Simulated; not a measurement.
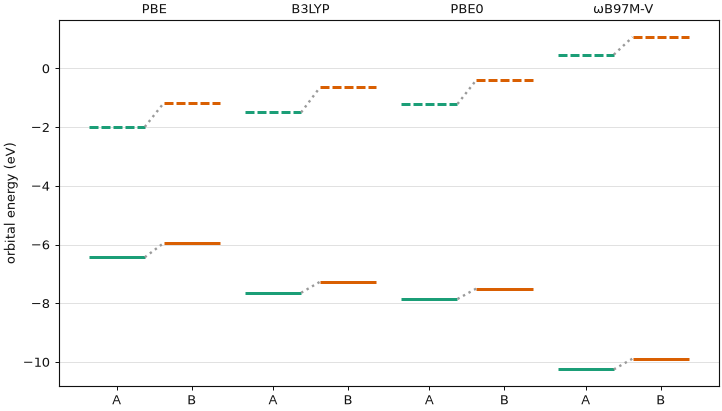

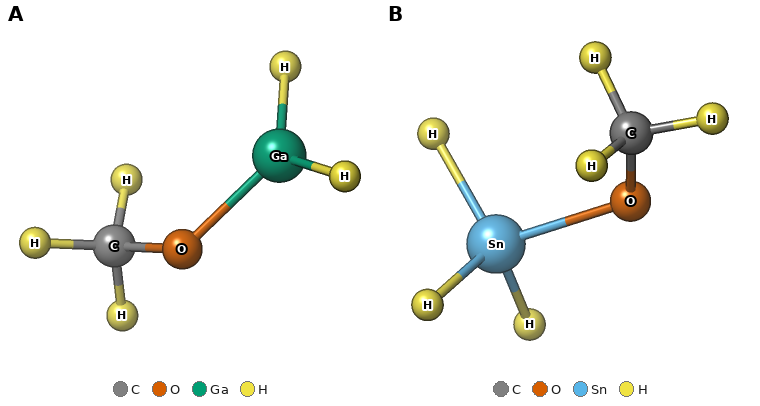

One change: A, CH₅GaO (SMILES C[O][GaH2]), becomes B, CH₆OSn (SMILES C[O][SnH3]). GaH₂ on O is replaced by SnH₃. HOMO (solid) and LUMO (dashed) computed in def2-TZVPP at PBE0-D4/def2-TZVP geometries, both minima by their frequencies, gas phase. Empty levels above zero depend strongly on the basis.

What does the change do to HOMO and LUMO?

Answer. PBE: the HOMO rises by 0.48 eV, the LUMO rises by 0.80 eV, and the separation goes from 4.44 to 4.76 eV. B3LYP: the HOMO rises by 0.37 eV, the LUMO rises by 0.85 eV, and the separation goes from 6.14 to 6.62 eV. PBE0: the HOMO rises by 0.36 eV, the LUMO rises by 0.81 eV, and the separation goes from 6.64 to 7.10 eV. ωB97M-V: the HOMO rises by 0.37 eV, the LUMO rises by 0.60 eV, and the separation goes from 10.72 to 10.95 eV.

Do the functionals agree on the effect?

Answer. They agree on the direction for both levels; the HOMO shift lies between 0.36 and 0.48 eV and the LUMO shift between 0.60 and 0.85 eV, while the separations themselves differ by up to 6.3 eV between functionals.

Note: core potentials past krypton; spin-orbit coupling is left out, and with Sn it can shift these values.
